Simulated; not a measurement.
# Cl₂F₂H₂Si₂ (SMILES F[SiH2][Si](F)(Cl)Cl): what the fields show

Input file:

```
crystal:
  periodic: [false, false, false]
  atoms:
    - {symbol: F, position_ang: [-2.041468, -0.760840, -0.583232]}
    - {symbol: Si, position_ang: [-0.786076, -0.858240, 0.403325]}
    - {symbol: Si, position_ang: [0.800402, 0.723966, -0.287096]}
    - {symbol: F, position_ang: [2.062603, 0.651244, 0.675972]}
    - {symbol: Cl, position_ang: [1.449663, 0.355473, -2.179278]}
    - {symbol: Cl, position_ang: [0.061073, 2.616421, -0.188660]}
    - {symbol: H, position_ang: [-1.237908, -0.560524, 1.783934]}
    - {symbol: H, position_ang: [-0.215889, -2.224501, 0.319135]}
basis:
  gaussian: {orbitals: def2-TZVPP}
hamiltonian: {xc: pbe0, dispersion: d4}
output: {orbitals: {seedname: orbitals}}
```

Launched as:

```sh
dft run in.yaml --threads 4 --pin off --events-out ev --progress --plain --max-ram 10444MiB
```

Geometry: PBE0-D4/def2-TZVP.

Computed with RKS PBE0-D4/def2-TZVPP.

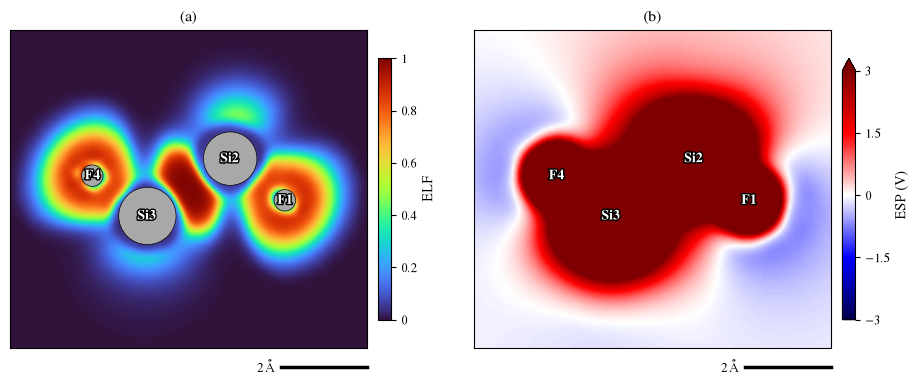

Figure 1. (a) ELF; (b) electrostatic potential on the plane of atoms Si2, Si3 and F4. Grey discs cover the atomic cores in the ELF map.

Read the bonding off the picture.

Atoms in the plane: F and Si. Si–F (1.59 Å): the ELF peaks at about 0.85 in the valence shell of F, 0.5 Å from its nucleus, and is about 0.50 at the midpoint. Si–Si (2.34 Å): the ELF peaks at about 1 between the atoms (a shared electron pair). The ELF also peaks beside F1 and F4, away from the bonds: lone-pair regions. In this plane, outside the dense part of the molecule, the potential is most negative (−0.7 V) near F1.

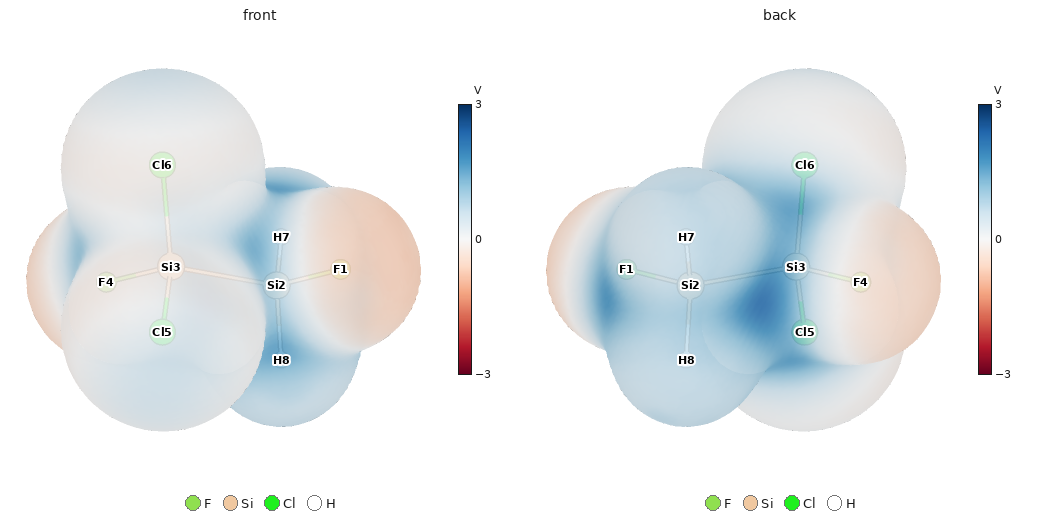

Figure 2. The molecular electrostatic potential painted on the density surface at 0.002 e/bohr³, seen from the front and from behind; red is negative and blue positive.

Where is the surface potential most negative and most positive?

The most negative region (about −0.7 V) lies over F1, the most positive (about +2.1 V) over Si2. Cl5 shows a σ-hole: about +0.5 V at the tip opposite its bond, against about 0.0 V on its flanks. Cl6 shows a σ-hole: about +0.5 V at the tip opposite its bond, against about 0.0 V on its flanks.

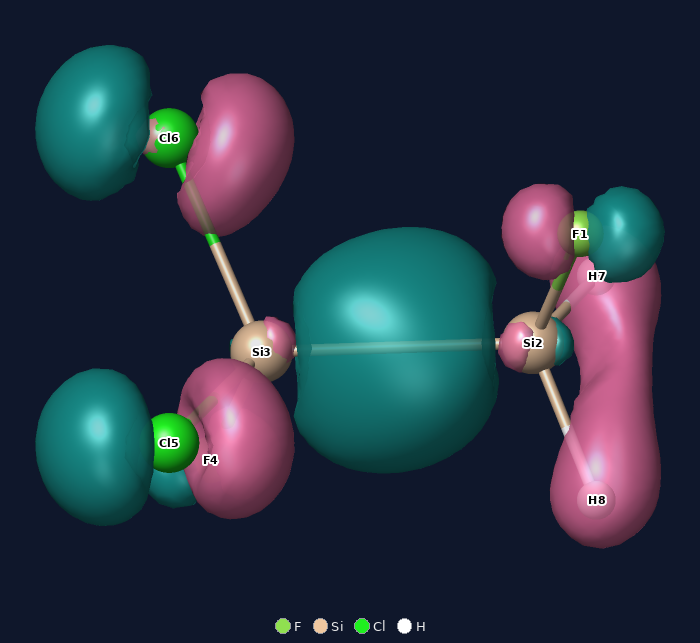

Figure 3. The HOMO at ±0.15 Å⁻³ᐟ² (teal and pink are the two phases), seen at an oblique angle.

What is the character of this orbital?

Its weight (Hirshfeld) is mainly on Si2 (about 25 %), Si3 (about 20 %), Cl5 (about 15 %) and Cl6 (about 15 %). Its energy is −8.79 eV.

Timing: the PBE0-D4/def2-TZVPP single point behind this (8 atoms in its input) took 3.6 s of wall time on 4 threads of AMD EPYC 7B13. The host was shared, and the program was a development build.
